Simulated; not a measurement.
## Geometry relaxation of CH₂NSi

CH₂NSi, multiplicity 2, computed with wB97X-V/def2-SVP, UKS.

Figures and captions count atoms from 1; the log counts them from 0 in places.

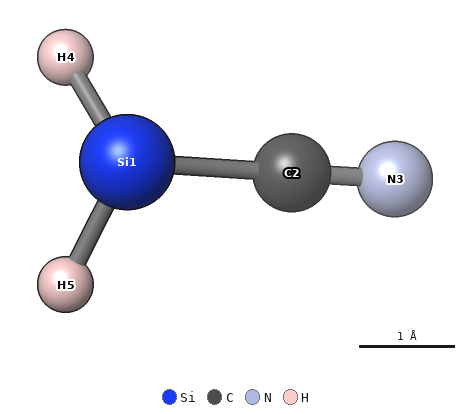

The starting structure (ball-and-stick view, seen at a tilt; atoms are numbered from 1 in the order of the input).

## Results in brief

| quantity | value |
| --- | --- |
| outcome | converged |
| total energy | −383.239121 hartree |
| basis functions | 56 |
| largest force | 0.000 eV/Å |
| ⟨S²⟩ | 0.754 |
| SCF solution under orbital rotations | stable |
| dipole moment | 3.33 D |
| hardware | 1 thread of Arm Neoverse V2, 24 GiB of memory available, shared host |
| wall time | 39 s |
| peak memory | 0.2 GiB |

## Input
```yaml
basis:
  gaussian:
    orbitals: def2-SVP
crystal:
  periodic: [false, false, false]
  atoms:
    - {symbol: Si, position_ang: [-0.146800, -0.554600, 0.488300]}
    - {symbol: C, position_ang: [1.638300, -0.910100, 0.129800]}
    - {symbol: N, position_ang: [2.747300, -1.112400, -0.107600]}
    - {symbol: H, position_ang: [-0.893300, -1.779400, 0.117000]}
    - {symbol: H, position_ang: [-0.236400, -0.330800, 1.950300]}
magnetization:
  spin_polarized: true
  initial_magnetization: 1
hamiltonian:
  xc: {name: wB97X-V}
relax: {}
```

Command:
```bash
dft run run.yaml --threads 1 --pin off --max-ram 3480MiB --events-out events.jsonl --progress --plain --runs-dir runs
```

## The program's output
```
The last accepted step is kept in runs//last_step.txt (removed where the run ends without a failure and the disk answers)
Functional definition: wB97X-V
  name "wB97X-V"
  parameter omega = 0.3/bohr
  parameter cx = 0.167
  parameter cx1 = 0.603
  parameter cx2 = 1.194
  parameter css0 = 0.556
  parameter css1 = -0.257
  parameter cos0 = 1.219
  parameter cos1 = -1.850
  parameter b = 6.0
  parameter c = 0.01
  exchange = spin_sum(e_x_unif_sr(omega)*poly(b97_u_x, 1 - cx, cx1, cx2)) + cx*exact_x_sr(omega) + exact_x_lr(omega)
  correlation = spin_sum(e_c_pw_same_spin*poly(b97_u_same, css0, css1))
      + integral(e_c_pw_opposite_spin*poly(b97_u_opposite, cos0, cos1)) + vv10(b, c)
608 factors; integrals over basis functions are off by at most 3.0e-4 eV
205 factors; integrals over basis functions are off by at most 1.8e-6 eV
mean field evaluation 1: about -10424.7764 eV, gradient 2.5e1 eV
mean field evaluation 2: about -10423.5130 eV, gradient 3.3e1 eV
mean field evaluation 4: about -10428.3916 eV, gradient 1.5e0 eV
mean field evaluation 8: about -10428.4354 eV, gradient 2.7e-2 eV
mean field evaluation 16: about -10428.4354 eV, gradient 3.6e-4 eV
mean field -10428.43542465 eV, -383.2379332085 hartree, gradient 4.4e-5 eV, S^2 0.753464; 0 other end points of the search recorded, 0 dependent functions left out
the calculation of the forces begins
reference -10428.43542391 eV, -383.2379331812 hartree; 15, 14 occupied and 41, 42 virtual orbitals, 608 factors
relax step   1: F+E_penalty+E_count = -10428.43542465 eV  Δ(F+E_penalty+E_count) = +0.000e0 eV  max|allowed force component| = 1.097e0 eV/Å  Δτ_max = 0.0000 Å  (32 SCF iters, accepted)
these checks for a lower state are left out or cut short: starts, cluster_reference, orbital_swaps, neighbouring_geometries, increment
608 factors; integrals over basis functions are off by at most 3.1e-4 eV
205 factors; integrals over basis functions are off by at most 1.7e-6 eV
mean field -10428.46426273 eV, -383.2389929884 hartree, gradient 2.6e-5 eV, S^2 0.754240; 0 other end points of the search recorded, 0 dependent functions left out
the calculation of the forces begins
reference -10428.46426199 eV, -383.2389929611 hartree; 15, 14 occupied and 41, 42 virtual orbitals, 608 factors
relax step   2: F+E_penalty+E_count = -10428.46426273 eV  Δ(F+E_penalty+E_count) = -2.884e-2 eV  max|allowed force component| = 1.809e-1 eV/Å  Δτ_max = 0.0746 Å  (39 SCF iters, accepted)
these checks for a lower state are left out or cut short: starts, cluster_reference, orbital_swaps, neighbouring_geometries, increment
608 factors; integrals over basis functions are off by at most 3.1e-4 eV
205 factors; integrals over basis functions are off by at most 1.7e-6 eV
mean field evaluation 32: about -10428.4666 eV, gradient 7.3e-4 eV
mean field -10428.46660750 eV, -383.2390791570 hartree, gradient 2.1e-5 eV, S^2 0.754152; 0 other end points of the search recorded, 0 dependent functions left out
the calculation of the forces begins
reference -10428.46660676 eV, -383.2390791299 hartree; 15, 14 occupied and 41, 42 virtual orbitals, 608 factors
relax step   3: F+E_penalty+E_count = -10428.46660750 eV  Δ(F+E_penalty+E_count) = -2.345e-3 eV  max|allowed force component| = 5.277e-2 eV/Å  Δτ_max = 0.0128 Å  (33 SCF iters, accepted)
these checks for a lower state are left out or cut short: starts, cluster_reference, orbital_swaps, neighbouring_geometries, increment
608 factors; integrals over basis functions are off by at most 3.1e-4 eV
205 factors; integrals over basis functions are off by at most 1.7e-6 eV
mean field -10428.46757916 eV, -383.2391148649 hartree, gradient 1.1e-5 eV, S^2 0.754251; 0 other end points of the search recorded, 0 dependent functions left out
the calculation of the forces begins
reference -10428.46757842 eV, -383.2391148377 hartree; 15, 14 occupied and 41, 42 virtual orbitals, 608 factors
relax step   4: F+E_penalty+E_count = -10428.46757916 eV  Δ(F+E_penalty+E_count) = -9.717e-4 eV  max|allowed force component| = 1.815e-1 eV/Å  Δτ_max = 0.0156 Å  (38 SCF iters, accepted)
these checks for a lower state are left out or cut short: starts, cluster_reference, orbital_swaps, neighbouring_geometries, increment
608 factors; integrals over basis functions are off by at most 3.1e-4 eV
205 factors; integrals over basis functions are off by at most 1.7e-6 eV
mean field -10428.46768059 eV, -383.2391185924 hartree, gradient 1.3e-5 eV, S^2 0.754376; 0 other end points of the search recorded, 0 dependent functions left out
the calculation of the forces begins
reference -10428.46767985 eV, -383.2391185652 hartree; 15, 14 occupied and 41, 42 virtual orbitals, 608 factors
relax step   5: F+E_penalty+E_count = -10428.46768059 eV  Δ(F+E_penalty+E_count) = -1.014e-4 eV  max|allowed force component| = 1.095e-1 eV/Å  Δτ_max = 0.0044 Å  (34 SCF iters, accepted)
these checks for a lower state are left out or cut short: starts, cluster_reference, orbital_swaps, neighbouring_geometries, increment
608 factors; integrals over basis functions are off by at most 3.1e-4 eV
205 factors; integrals over basis functions are off by at most 1.7e-6 eV
mean field -10428.46773487 eV, -383.2391205871 hartree, gradient 1.6e-5 eV, S^2 0.754332; 0 other end points of the search recorded, 0 dependent functions left out
the calculation of the forces begins
reference -10428.46773413 eV, -383.2391205599 hartree; 15, 14 occupied and 41, 42 virtual orbitals, 608 factors
relax step   6: F+E_penalty+E_count = -10428.46773487 eV  Δ(F+E_penalty+E_count) = -5.428e-5 eV  max|allowed force component| = 3.385e-4 eV/Å  Δτ_max = 0.0014 Å  (31 SCF iters, accepted)
608 factors; integrals over basis functions are off by at most 3.1e-4 eV
205 factors; integrals over basis functions are off by at most 1.7e-6 eV
mean field evaluation 64: about -10428.4677 eV, gradient 2.9e-2 eV
```

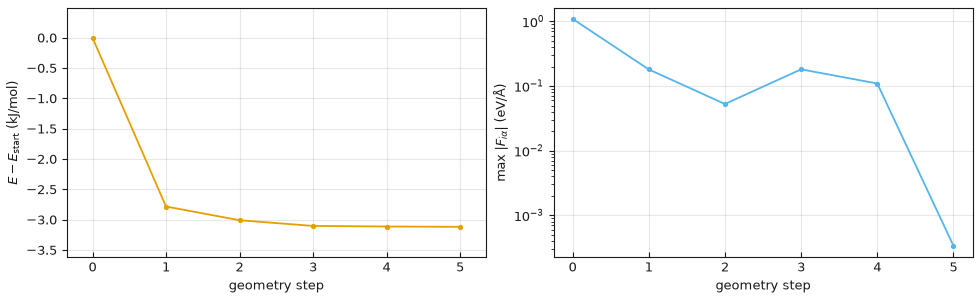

Progress of the relaxation, step by step (the first geometry is step 0 here and step 1 in the log).

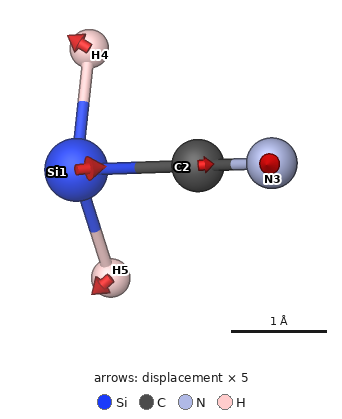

The starting structure with the displacements as red arrows, magnified 5 times (ball-and-stick view, seen at a tilt). The two geometries are laid on each other by the best rigid fit. After 5 geometry steps the energy has fallen by 3.12 kJ/mol. The largest force component goes from 1.1 to 0.00034 eV/Å. The atom that moves furthest after the best rigid fit is Si1 (0.070 Å). By element the largest moves are Si 0.070 Å, H 0.057 Å, N 0.052 Å, C 0.036 Å. Among the contacts that change: C2–N3 1.152 → 1.161 Å, Si1–H4 1.482 → 1.486 Å. Among the angles that change: H4–Si1–H5 110.0° → 114.0°, C2–Si1–H4 106.1° → 109.3°, Si1–C2–N3 178.8° → 176.5°. (Atoms are counted from 1 in the order of the input.)

```
mean field -10428.46773487 eV, -383.2391205871 hartree, gradient 1.6e-5 eV, S^2 0.754332; 1 other end points of the search recorded, 0 dependent functions left out
the calculation of the forces begins
reference -10428.46773413 eV, -383.2391205599 hartree; 15, 14 occupied and 41, 42 virtual orbitals, 608 factors
Total energy: -10428.46773413 eV, -383.2391205599 hartree
Atom 0 at    -0.123309    -0.610270     0.523968 Å, force    -0.000163     0.000069     0.000002 eV/Å
Atom 1 at     1.659599    -0.935881     0.142526 Å, force     0.000338    -0.000067    -0.000061 eV/Å
Atom 2 at     2.775905    -1.084066    -0.140295 Å, force     0.000037     0.000022    -0.000036 eV/Å
Atom 3 at    -0.938811    -1.772414     0.084385 Å, force    -0.000094     0.000013     0.000079 eV/Å
Atom 4 at    -0.264284    -0.284668     1.967215 Å, force    -0.000118    -0.000037     0.000016 eV/Å
Dipole moment:    -0.668054     0.102224     0.158556 e Å
```

## Trajectory as extended XYZ (Å, eV, eV/Å), 6 frames, from step=1 to step=6
```
5
Properties=species:S:1:pos:R:3:forces:R:3 step=1 energy=-10428.43542
Si   -0.1468   -0.5546    0.4883    0.1677  -0.2957   0.1761
C     1.6383   -0.9101    0.1298   -1.0106   0.2723   0.1464
N     2.7473   -1.1124   -0.1076    1.0970  -0.1817  -0.2493
H    -0.8933   -1.7794    0.1170   -0.1807  -0.0158  -0.1856
H    -0.2364   -0.3308    1.9503   -0.0735   0.2209   0.1125
5
Properties=species:S:1:pos:R:3:forces:R:3 step=2 energy=-10428.46426
Si   -0.1293   -0.6144    0.5293    0.0597   0.0092  -0.0282
C     1.6599   -0.9209    0.1306    0.0515  -0.0896   0.0524
N     2.7787   -1.0943   -0.1332   -0.1809   0.0711   0.0086
H    -0.9410   -1.7808    0.0738    0.0692   0.0806   0.0800
H    -0.2591   -0.2768    1.9772    0.0004  -0.0714  -0.1128
5
Properties=species:S:1:pos:R:3:forces:R:3 step=3 energy=-10428.46661
Si   -0.1293   -0.6058    0.5225    0.0496  -0.0094  -0.0101
C     1.6572   -0.9212    0.1318   -0.0455  -0.0462   0.0528
N     2.7747   -1.0953   -0.1310   -0.0123   0.0372  -0.0250
H    -0.9346   -1.7775    0.0843    0.0111   0.0249   0.0110
H    -0.2590   -0.2874    1.9701   -0.0030  -0.0065  -0.0287
5
Properties=species:S:1:pos:R:3:forces:R:3 step=4 energy=-10428.46758
Si   -0.1235   -0.6102    0.5240    0.0082   0.0012  -0.0038
C     1.6604   -0.9337    0.1405   -0.1815   0.0139   0.0541
N     2.7756   -1.0855   -0.1390    0.1629  -0.0163  -0.0455
H    -0.9390   -1.7729    0.0846    0.0067   0.0040   0.0018
H    -0.2644   -0.2849    1.9677    0.0037  -0.0027  -0.0066
5
Properties=species:S:1:pos:R:3:forces:R:3 step=5 energy=-10428.46768
Si   -0.1231   -0.6098    0.5235   -0.0133  -0.0050   0.0087
C     1.6590   -0.9368    0.1434    0.1095  -0.0090  -0.0321
N     2.7760   -1.0835   -0.1408   -0.0939   0.0096   0.0260
H    -0.9386   -1.7723    0.0846   -0.0012   0.0022  -0.0014
H    -0.2642   -0.2849    1.9670   -0.0011   0.0023  -0.0013
5
Properties=species:S:1:pos:R:3:forces:R:3 step=6 energy=-10428.46774
Si   -0.1233   -0.6103    0.5240   -0.0002   0.0001   0.0000
C     1.6596   -0.9359    0.1425    0.0003  -0.0001  -0.0001
N     2.7759   -1.0841   -0.1403    0.0000   0.0000   0.0000
H    -0.9388   -1.7724    0.0844   -0.0001   0.0000   0.0001
H    -0.2643   -0.2847    1.9672   -0.0001   0.0000   0.0000
```
